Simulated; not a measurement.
# λ, α²F and ρ(T) of Ni(100) film of 3 layers, part 2 of 4

Each step names its level of theory.

So far: The starting structure; Relaxing cell and atoms.

## Step 3: Tight relaxation

Level of this step: DFT PBE, scalar-relativistic, plane waves, PAW; PAW set soft_1.

No force is left; the cell is relaxed once more with another smearing and tight thresholds.

Input file input.yaml:

```yaml
crystal:
  lattice:
    - [2.4191829401, 0.0, 0.0]
    - [0.0, 2.4191829401, 0.0]
    - [0.0, 0.0, 30.8399999296]
  atoms:
    - { symbol: Ni, position: [0.0, 0.0, 0.1780422878], spin: 0.84 }
    - { symbol: Ni, position: [0.5, 0.5, 0.2354085608], spin: 0.75 }
    - { symbol: Ni, position: [0.0, 0.0, 0.2927748339], spin: 0.84 }
  periodic: [true, true, false]
kpoints:
  mp_grid: { grid: [12, 12, 1] }
hamiltonian:
  xc: pbe
  pseudopotentials: { kind: paw, paw: { folder: soft_1 } }
scf:
  occupations: { method: gaussian, width: 0.15 }
output:
  forces: true
  stress: true
  eigenvalues: true
  populations: true
  write_density: true
  write_potential: true
  elf: true
  volumetric_format: npy
magnetization:
  spin_polarized: true
relax:
  adjacent_minimum: "off"
  f_tol: 0.001
  max_steps: 60
  cell: { stress_2d_tol: 0.002 }
```

The run is started by

```
$ dft run input.yaml --threads 8 --pin off --max-ram 20480MiB --backend cpu --events-out ev --progress --plain --runs-dir out
```

Numbers of over 12 decimals in the logs are rounded to 6 here.

The program printed:

```text
[the first part of the log is left out]
  Σ components = -17517.500329   (vs F -17517.500329, Δ=0.00e0)
--- Forces (eV/Å), atoms counted from 1 ---
  atom   1  Ni    -0.00000000     0.00000000     0.00040723
  atom   2  Ni    -0.00000000     0.00000000     0.00000000
  atom   3  Ni    -0.00000000     0.00000000    -0.00040723
  max |Σ_I F_I| component: 5.42e-20 eV/Å
--- 2D stress c σ (N/m, compression-positive) ---
       -0.000553       0.000000       0.000000
        0.000000      -0.000553       0.000000
        0.000000       0.000000       0.000000
  P = ½ c Tr σ = -0.0006 N/m
--- Band table (eV; the first three rows and the last of 56) ---
[...]
° read free of the cell's end (the report's vacuum.weakly_bound_levels)
--- Relaxed structure (3 steps of the walk, 3 accepted, 1 SCFs on fresh bases) ---
[...]
cell:  # Å, volume = 180.5867 Å³
    - [2.419835, 0, 0.0]
    - [0, 2.419835, 0.0]
    - [0.0, 0.0, 30.8399999296]
  atoms:
    - { symbol: Ni, position: [0, 0, 0.178048] }
    - { symbol: Ni, position: [0.5, 0.5, 0.235409] }
    - { symbol: Ni, position: [0, 0, 0.292769] }
--- Löwdin populations: 3 sites ---
  site symbol       q [e]    m [muB]
     0     Ni     17.7997     0.7603
     1     Ni     17.7617     0.6662
     2     Ni     17.7997     0.7603
  spilling = 0.011833 (of n_electrons = 54.000000)
```

Run time: 42 s. Hardware: 8 threads of Arm Neoverse N1, shared host; peak memory 0.85 GiB.

Little changed from the start: no atom moved by 0.005 Å and no cell edge by 0.1 %.

Numbers from this step:

```yaml
magnetization: 2.096 μB
absolute_magnetization: 2.357 μB
site_moments: 0.7638, 0.6783, 0.7638 μB
```

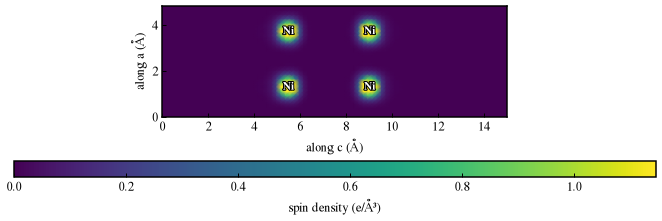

Spin density in the ca plane at fractional y = 1.000, with atoms of Ni within 0.2 Å of it. The map starts off the cell's origin, so that atoms lie inside it. The far vacuum is left out of the map.

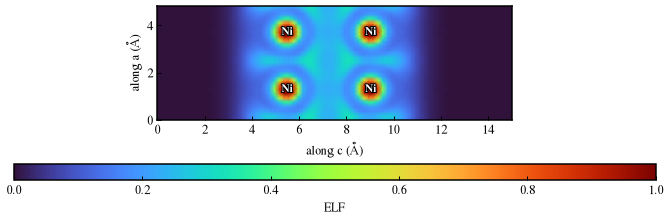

ELF in the ca plane at fractional y = 1.000, with atoms of Ni within 0.2 Å of it. It is the smooth field of the valence electrons, not physical close to the nuclei. The map starts off the cell's origin, so that atoms lie inside it. The far vacuum is left out of the map.

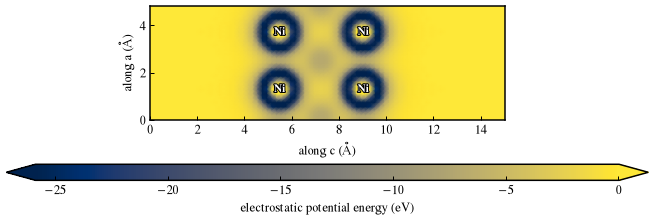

Electrostatic potential energy in the ca plane at fractional y = 1.000, with atoms of Ni within 0.2 Å of it. With pseudopotentials it is smooth inside the atoms' cores, unlike the true potential. The map starts off the cell's origin, so that atoms lie inside it. The far vacuum is left out of the map.

## Step 4: Phonons by linear response: q 2×2×1, k 6×6×1

Before any scattering is computed, the phonons show whether the structure is a minimum.

input.yaml, the sections that differ from step 3:

```yaml
crystal:
  lattice:
    - [2.4198346145, 0.0, 0.0]
    - [0.0, 2.4198346145, 0.0]
    - [0.0, 0.0, 30.8399999296]
  atoms:
    - { symbol: Ni, position: [0.0, 0.0, 0.1780481476], spin: 0.84 }
    - { symbol: Ni, position: [0.5, 0.5, 0.2354085608], spin: 0.75 }
    - { symbol: Ni, position: [0.0, 0.0, 0.2927689741], spin: 0.84 }
  periodic: [true, true, false]
kpoints:
  mp_grid: { grid: [6, 6, 1] }
output:
  eigenvalues: true
  populations: true
phonons:
  method: dfpt
  qmesh: [2, 2, 1]
  temperatures: { t_max: 1000, t_step: 50 }
  qpath:
    path: [[0.0, 0.0, 0.0], [0.0, 0.5, 0.0], [0.5, 0.5, 0.0], [0.0, 0.0, 0.0]]
    npoints: 10
# hamiltonian, scf, magnetization: as in step 3
# relax: removed
```

The program printed:

```text
Warning: crystal.symmetry: narrowed to the stabiliser of the run's FFT grids — unitary ops 16 → 8. A phonons.method: dfpt run fills in the rows of the dynamical matrix that it does not solve by its symmetry operations, which is exact only for operations that map its FFT grids onto themselves: filled in by any other, the frequencies could depend on the order in which like atoms are typed, or, by more than the grids' own error, on where the crystal sits among the grids' points. Excluded: 8 operations. The run can therefore solve more perturbations, solve them on more k-points, or both, and cost more. [rest of the remark cut]
[...]
Crystal: 3 atoms, lattice volume = 180.587 Å³
Basis set: ecut = 420 eV, 3447 PW (Γ), exchange–correlation on 36×36×432 points (8 copies of the dense FFT grid, shifted against one another)
Bands: 34, of which v1, the nominal top of the filled ones, is band 27 counted from 1 (26 counted from 0)
Symmetry: 16 space group operations
[...]
k-points: 10 of 36
[...]
Starting moments: Σ|m| = 2.43 μB on 3 of 3 sites
[...]
SCF 1 converged in 15 iterations: F = -17517.507153 eV  dr2 = 1.06e-9
[...]
a single point of the input's cell can leave the moments in the input for a lower state (scf.lower_state_search): this run first made a single point of its cell. This run's own SCFs start from the density of the state that the single point found, with the moments in the input. The single point stayed on the moments in the input.
k-points: 10 of 36 (irreducible under 8 space group operations)
[...]
SCF iter  10: F=-17517.507153 eV  HF=-17517.507153 eV  |F-HF|=8.37e-11  |Δ(HF+E_count)|=  2.55e-11  Δρ=3.76e-8 (↑2.88e-8 ↓3.76e-8)  dr2=3.86e-12  dr2_m=1.70e-13  M=1.932 μB ∫|m|=2.240 μB  ethr=1.00e-12  ⟨swp⟩=13.2  Hψ=4667  notcnv=0
SCF 2 converged in 10 iterations: F = -17517.507153 eV  dr2 = 3.86e-12
phonons: the bands overlap, so this run is a metal and interpolates without the dipole-dipole term. If the crystal is really an insulator or semiconductor, its LO-TO splitting is missing
NSCF: frozen V_eff on 10 k-points
WARN: eigensolver did not converge (σ=↑ k=5): 1 band(s) unlocked after 2 eigensolves, warm-restarted (20 sweeps on the last) at ethr=2.63e-12 eV (storage-precision floor; scheduled 1.00e-12 eV) (lowest unlocked band 33, counted from 0; max residual 5.72e-5 eV among the unlocked bands, 5.72e-5 eV over every band; other slots of this pass that fall short are told together in one closing line; warning suppressed until the next SCF loop or pass starts)
WARN: eigensolver did not converge in 9 slots of this pass, the one above among them; of largest residual over every band (σ=↓ k=9): 1 band(s) unlocked (lowest unlocked band 33, counted from 0; max residual 9.85e-4 eV among the unlocked bands, 9.85e-4 eV over every band); of lowest unlocked band (σ=↑ k=5): band 33
[...]
DFPT response loops at q = (0, 0, 0) (fractional): preconditioner auto → none (partly filled bands, converged f_vac=0.768); β = 0.30; Anderson in place of MSR1
[...]
SCF converged after 10 iterations
Magnetization: 1.9324 μB (27.9662 up, 26.0338 down)
Absolute magnetization: 2.2432 μB (∫|ρ↑−ρ↓|, with the PAW one-centre terms)
[...]
Per-site moments (μB) at R_I (Å): [(0.699146, 0.998182), (0.673053, 0.998182), (0.699146, 0.998182)]
Free energy (F): -17517.507153 eV
[...]
Internal energy: -17517.453691 eV  (E = F + TS)
E sigma→0 (E₀):  -17517.480422 eV
Entropy (-TS):   -0.053462 eV (-17.821 meV/atom)
Fermi energy:    -4.967110 eV
[...]
--- Band table (eV; the first three rows and the last of 20) ---
  k-point 0 ↑: bands = [... 23 lower, -6.0828, -5.9926, -5.5722, -5.5628, -5.4978, -5.4978, -5.4367, -3.6652, ... 3 higher]
  k-point 1 ↑: bands = [... 23 lower, -6.3164, -6.0973, -5.8907, -5.8418, -5.5995, -5.4391, -4.4611, -2.2381, ... 3 higher]
  k-point 2 ↑: bands = [... 23 lower, -6.2212, -6.0293, -5.7251, -5.6267, -5.5925, -5.5650, -2.7196, 0.2328, ... 3 higher]
  k-point 9 ↓: bands = [... 23 lower, -4.8687, -4.4747, -4.1759, -4.1755, -0.6544, -0.6544, 2.7110, 2.7110, ... 3 higher]
  ° read free of the cell's end (the report's vacuum.weakly_bound_levels)
--- Phonons (Γ-DFPT): 6 representative perturbations + reference (Σ response iterations 75) ---
  ASR residual: 1.168e-4 → 0.000e0 eV/Å²; symmetrization residual: 1.329e-6 eV/Å²
  The last average, over the group as it would stand without the narrowing to the FFT grids, took up to 2.132e-7 eV/Å² of the zone centre's force constants
  ASR residual per site (eV/Å²): 5.54e-5 1.17e-4 5.58e-5
  Γ frequencies (cm⁻¹): 0.00 0.00 0.00 111.59 111.59 168.50 192.23 192.23 254.46
--- Phonons (arbitrary-q DFPT): 3 irreducible q on the 2×2×1 mesh ---
  q = [0.0000, 0.0000, 0.0000] (star 1, of the zone-centre solve; hermiticity 2.85e-7, symmetrization 1.34e-11, taken by the last average 2.29e-8): -0.00 -0.00 0.00 111.59 111.59 168.50 192.23 192.23 254.46
  q = [0.0000, -0.5000, 0.0000] (star 2, 9 solved perturbations in 144 linear systems a pass and spin channel, the states on 16 of 36 k-point pairs; hermiticity 3.74e-7, symmetrization 9.41e-14, taken by the last average 1.21e-8): 82.98 88.55 140.60 142.59 156.82 168.41 242.37 273.35 307.73
[...]
sum rule: each row above includes the acoustic sum rule's correction from the zone centre's row sums; it moved no ω² by more than (0.74 cm⁻¹)²
  mesh force constants: q→R imaginary residual 1.02e-17; ASR residual 1.168e-4 → 0.000e0 eV/Å²; symmetrization residual 3.553e-15 eV/Å²
  interpolated dispersion: 31 rows × 9 modes
  density of states and harmonic sums: on the 26×26×1 q-mesh, interpolated from the force constants of a 2×2×1 supercell (no non-analytic term)
  largest difference from the sums on the solved wave vectors: F 1.30e-1 eV, S 1.95e-4 and C_V 6.42e-5 eV/K
  zero-point energy: 0.101439 eV/cell   skipped modes (ω ≤ 0): 3   left out of the sums: 4.93e-4 of the cell's modes: C_V's classical limit lies that fraction below 3 k_B per atom; for a crystal, a wire or a layer, F and S can be off by more, and a phonons.interpolated_qmesh denser along its periods is the remedy for the sampling
--- Löwdin populations: 3 sites ---
  site symbol       q [e]    m [muB]
     0     Ni     17.8096     0.6844
     1     Ni     17.7661     0.6567
     2     Ni     17.8096     0.6844
  spilling = 0.011385 (of n_electrons = 54.000000)
```

Elapsed: 3.9 min, on 8 threads; peak memory 2.4 GiB; 26 min of CPU time.

This step gave:

| Property | Result |
| --- | --- |
| magnetization | 1.932 μB |
| absolute magnetization | 2.243 μB |
| site moments | 0.6991, 0.6731, 0.6991 μB |
| zero point energy | 0.1014 eV/cell |
| share of imaginary modes in the plain interpolation between solved wavevectors | 0 |
| highest frequency, solved or plainly interpolated | 307.7 cm⁻¹ |

Solved on the 2×2×1 mesh alone; all other wavevectors are interpolated. The phonon branches at the labelled points (cm⁻¹):

```csv
point,branch 1,branch 2,branch 3,branch 4,branch 5,branch 6,branch 7,branch 8,branch 9
Γ,0,0,0,112,112,168,192,192,254
X,83,89,141,143,157,168,242,273,308
M,176,183,198,222,222,231,231,282,282
Γ,0,0,0,112,112,168,192,192,254
```

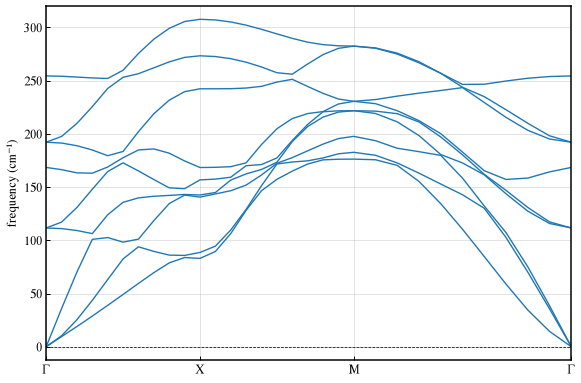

Phonon branches along the path.

Lowest modes at the softest wavevector of the mesh. Modes at q = (0.500, 0.000, 0.000):

```csv
mode,frequency (cm⁻¹)
1,83.0
2,88.6
3,140.6
4,142.6
5,156.8
6,168.4
```

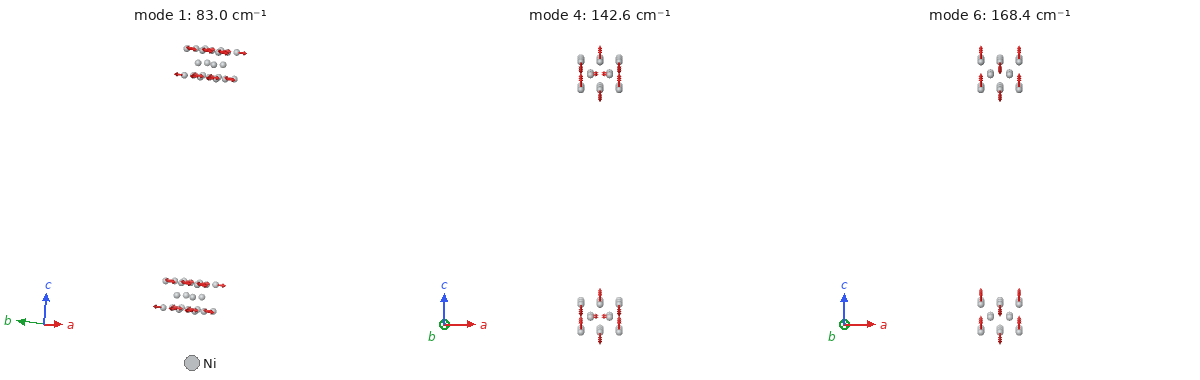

Displacement patterns of modes 1, 4 and 6 at q = (0.500, 0.000, 0.000); arrows are exaggerated. 2×2×2 cells are drawn. Some periodic images of atoms are drawn too.

Among the solved wavevectors the lowest mode, translations apart, is 83 cm⁻¹, so these are real on this k mesh.

## Step 5: Resistivity: q 2×2×1, k 6×6×1, scattering 12×12×1

The cheapest meshes give a first estimate and the cost of a run.

Edit input.yaml of step 4 so:

```diff
@@ -29 +29,5 @@
     npoints: 10
+  electrical_resistivity:
+    mesh: [12, 12, 1]
+    temperatures: [20.0, 50.0, 77.0, 100.0, 150.0, 200.0, 300.0, 400.0, 600.0, 800.0]
+  electron_occupations: "off"
```

The program printed:

```text
[...]
Crystal: 3 atoms, lattice volume = 180.587 Å³
Basis set: ecut = 420 eV, 3447 PW (Γ), exchange–correlation on 36×36×432 points (8 copies of the dense FFT grid, shifted against one another)
Bands: 34, of which v1, the nominal top of the filled ones, is band 27 counted from 1 (26 counted from 0)
Symmetry: 16 space group operations
[...]
k-points: 10 of 36
[...]
Starting moments: Σ|m| = 2.43 μB on 3 of 3 sites
[...]
SCF 1 converged in 15 iterations: F = -17517.507153 eV  dr2 = 1.06e-9
[...]
k-points: 10 of 36 (irreducible under 8 space group operations)
[...]
SCF iter  10: F=-17517.507153 eV  HF=-17517.507153 eV  |F-HF|=8.37e-11  |Δ(HF+E_count)|=  2.55e-11  Δρ=3.76e-8 (↑2.88e-8 ↓3.76e-8)  dr2=3.86e-12  dr2_m=1.70e-13  M=1.932 μB ∫|m|=2.240 μB  ethr=1.00e-12  ⟨swp⟩=13.2  Hψ=4667  notcnv=0
SCF 2 converged in 10 iterations: F = -17517.507153 eV  dr2 = 3.86e-12
[...]
SCF iter  10: F=-17517.507153 eV  HF=-17517.507153 eV  |F-HF|=1.16e-10  |Δ(HF+E_count)|=  7.28e-12  Δρ=3.74e-8 (↑2.85e-8 ↓3.74e-8)  dr2=3.80e-12  dr2_m=1.70e-13  M=1.932 μB ∫|m|=2.240 μB  ethr=1.00e-12  ⟨swp⟩=3.2  Hψ=2214  notcnv=0
SCF 3 converged in 10 iterations: F = -17517.507153 eV  dr2 = 3.80e-12
[...]
SCF converged after 10 iterations
Magnetization: 1.9324 μB (27.9662 up, 26.0338 down)
Absolute magnetization: 2.2432 μB (∫|ρ↑−ρ↓|, with the PAW one-centre terms)
[...]
Per-site moments (μB) at R_I (Å): [(0.699146, 0.998182), (0.673053, 0.998182), (0.699146, 0.998182)]
Free energy (F): -17517.507153 eV
[...]
Internal energy: -17517.453691 eV  (E = F + TS)
E sigma→0 (E₀):  -17517.480422 eV
Entropy (-TS):   -0.053462 eV (-17.821 meV/atom)
Fermi energy:    -4.967110 eV
[...]
--- Band table (eV; the first three rows and the last of 20) ---
  k-point 0 ↑: bands = [... 23 lower, -6.0828, -5.9926, -5.5722, -5.5628, -5.4978, -5.4978, -5.4367, -3.6652, ... 3 higher]
  k-point 1 ↑: bands = [... 23 lower, -6.3164, -6.0973, -5.8907, -5.8418, -5.5995, -5.4391, -4.4611, -2.2381, ... 3 higher]
  k-point 2 ↑: bands = [... 23 lower, -6.2212, -6.0293, -5.7251, -5.6267, -5.5925, -5.5650, -2.7196, 0.2328, ... 3 higher]
  k-point 9 ↓: bands = [... 23 lower, -4.8687, -4.4747, -4.1759, -4.1755, -0.6544, -0.6544, 2.7110, 2.7110, ... 3 higher]
  ° read free of the cell's end (the report's vacuum.weakly_bound_levels)
[...]
ASR residual: 1.084e-4 → 0.000e0 eV/Å²; symmetrization residual: 8.062e-8 eV/Å²
[...]
ASR residual per site (eV/Å²): 5.18e-5 1.08e-4 5.18e-5
  Γ frequencies (cm⁻¹): 0.00 0.00 0.00 111.59 111.59 168.50 192.23 192.23 254.46
--- Phonons (arbitrary-q DFPT): 3 irreducible q on the 2×2×1 mesh ---
[...]
interpolated dispersion: 31 rows × 9 modes
[...]
--- Electrical resistivity: potentials and phonons of a 2×2×1 supercell ---
  scattering by harmonic phonons alone, with no dipole-dipole term; scattering by other electrons, impurities, surfaces and spin disorder is left out, and so is spin–orbit coupling
  the resistivity is that of a variational response, whose dependence on the energy is improved iteratively
  tensors lie in the sheet's plane, the Hall coefficient along its normal; that, the resistivity and the plasma energy are of the whole cell, vacuum included; the cell is 30.840 Å high
  at the Fermi level of each mesh (of a tensor half of its trace):
           mesh   spin    states/(eV spin)  plasma energy (eV)         λ      λ_tr    ħω_log (meV)
        12×12×1     up              0.5500              2.3212    0.0739    0.0674          16.647
        12×12×1   down              3.7953              1.9744    0.3306    0.4314          17.952
          6×6×1     up              0.4763              1.8771    0.0679    0.0758          16.607
          6×6×1   down              3.2091              1.8589    0.3443    0.4619          17.314
          3×3×1     up              1.0521              2.9645    0.1515    0.2411          19.085
          3×3×1   down              2.6913              2.1806    0.3319    0.5145          19.636
  resistivity on the deck's mesh, µΩ·cm:
     T (K)       trace/2  mesh converged            xx            yy            zz    lowest order   relaxation time
     20.00     1.4690e-2              no     1.4690e-2     1.4690e-2      0.0000e0       3.6826e-2         4.4218e-2
     50.00     4.8310e-1              no     4.8310e-1     4.8310e-1      0.0000e0       9.6549e-1         6.8827e-1
     77.00      1.5529e0              no      1.5529e0      1.5529e0      0.0000e0        2.6199e0          1.9568e0
    100.00      2.7120e0              no      2.7120e0      2.7120e0      0.0000e0        4.2107e0          3.2790e0
    150.00      5.4036e0              no      5.4036e0      5.4036e0      0.0000e0        7.6212e0          6.3163e0
    200.00      8.0122e0              no      8.0122e0      8.0122e0      0.0000e0        1.0812e1          9.2661e0
    300.00      1.3028e1              no      1.3028e1      1.3028e1      0.0000e0        1.6790e1          1.4957e1
    400.00      1.7896e1              no      1.7896e1      1.7896e1      0.0000e0        2.2580e1          2.0495e1
    600.00      2.7482e1              no      2.7482e1      2.7482e1      0.0000e0        3.4202e1          3.1440e1
    800.00      3.7165e1              no      3.7165e1      3.7165e1      0.0000e0        4.6252e1          4.2510e1
  sheet resistance at 20 K: 0.04763 Ω
  mean free path at 20 K (of a tensor half of its trace): 42927 nm by what each carries, 14777 by the Fermi surface alone
  Hall coefficient in a weak field at 20 K (along the normal): -8.960e-10 m³/C (how far it moves between the two finest meshes is not known); by each state's relaxation time: -6.254e-10 m³/C; by a constant relaxation time: -5.492e-10 m³/C
  sheet resistance at 50 K: 1.566 Ω
[...]
sheet resistance at 77 K: 5.035 Ω
[...]
sheet resistance at 100 K: 8.794 Ω
[...]
sheet resistance at 150 K: 17.52 Ω
[...]
sheet resistance at 200 K: 25.98 Ω
[...]
sheet resistance at 300 K: 42.25 Ω
[...]
sheet resistance at 400 K: 58.03 Ω
[...]
sheet resistance at 600 K: 89.11 Ω
[...]
sheet resistance at 800 K: 120.5 Ω
[...]
the resistivity times a path that all electrons share, by the Fermi surface of the deck's mesh alone (half of the trace): 2.171e-15 Ω·m²
  not converged in the mesh (λ; λ_tr; the resistivity at 20 K by 64.93 %; the resistivity at 50 K by 31.67 %; the resistivity at 77 K by 37.56 %; the resistivity at 100 K by 44.21 %; the resistivity at 150 K by 52.41 %; the resistivity at 200 K by 56.06 %; the resistivity at 300 K by 59.41 %; the resistivity at 400 K by 60.06 %; the resistivity at 600 K by 59.11 %; the resistivity at 800 K by 59.31 %): between neighb [...]
  vibrations of 4 cells: unjudged by the run; compare a larger repeat
  the changes of the potential over all sites missed a rigid shift's by 0.31 % (the site terms' by 0.01 %)
  between the force constants' wavevectors the phonons are obtained by Fourier interpolation alone: phonons.electron_occupations is off
--- Löwdin populations: 3 sites ---
  site symbol       q [e]    m [muB]
     0     Ni     17.8096     0.6844
     1     Ni     17.7661     0.6567
     2     Ni     17.8096     0.6844
  spilling = 0.011385 (of n_electrons = 54.000000)
```

Run time: 5.1 min. Hardware: 8 threads; peak memory 2.5 GiB; 35 min of CPU time.

Numbers from this step:

```
cell height                                     : 30.84 Å
sheet resistance 300K                           : 42.25 Ω/square, mean in the plane
resistivity at 300 K                            : 13.03 μΩ cm, mean of the axes, of the whole cell with its vacuum
coupling constant λ, spin up                    : 0.07389
coupling constant λ, spin down                  : 0.3306
log mean phonon energy ħω_log, spin up          : 16.65 meV
log mean phonon energy ħω_log, spin down        : 17.95 meV
density of states at the Fermi level, spin up   : 0.55 states/eV a spin and cell
density of states at the Fermi level, spin down : 3.795 states/eV a spin and cell
transport coupling constant λ_tr, spin up       : 0.06742, 0.06742, 0 (xx, yy, zz)
transport coupling constant λ_tr, spin down     : 0.4314, 0.4314, 0 (xx, yy, zz)
Drude plasma energy, spin up                    : 2.321, 2.321, 0 eV (xx, yy, zz)
Drude plasma energy, spin down                  : 1.974, 1.974, 0 eV (xx, yy, zz)
```

Of the whole cell with its vacuum, so only the sheet resistance is a property of the layer; the means are those of the plane. Resistivity, by row:

```csv
T (K),ρ_xx (μΩ cm),ρ_yy,ρ_zz,"ρ by Ziman's lowest order, mean","ρ by relaxation times, mean",within 2 % of the coarser mesh
20,0.01469,0.01469,-,0.03683,0.04422,no
50,0.4831,0.4831,-,0.9655,0.6883,no
77,1.553,1.553,-,2.62,1.957,no
100,2.712,2.712,-,4.211,3.279,no
150,5.404,5.404,-,7.621,6.316,no
200,8.012,8.012,-,10.81,9.266,no
300,13.03,13.03,-,16.79,14.96,no
400,17.9,17.9,-,22.58,20.49,no
600,27.48,27.48,-,34.2,31.44,no
800,37.16,37.16,-,46.25,42.51,no
```

Some states were left unconverged by the eigensolver. By its own test the run is not converged in the mesh. λ = 0.298 and 42.2 Ω per square at 300 K. The run's own test puts 59 % between its two finest meshes on the component of the resistivity at 300 K that moves most, so it is not converged. By the run's own test λ of one spin channel moves by 8 % between its two finest scattering meshes.

(Continued in part 3 of 4.)

[Logs are printed without paths, hosts, clocks, repeated set-up lines and the standing remarks that a program may print on its own settings, such as how far it seeks lower states.]

[Hosts, paths, dates, database ids (printed as entryN), source tags and the programs' standing remarks are cut or masked in the printed files.]
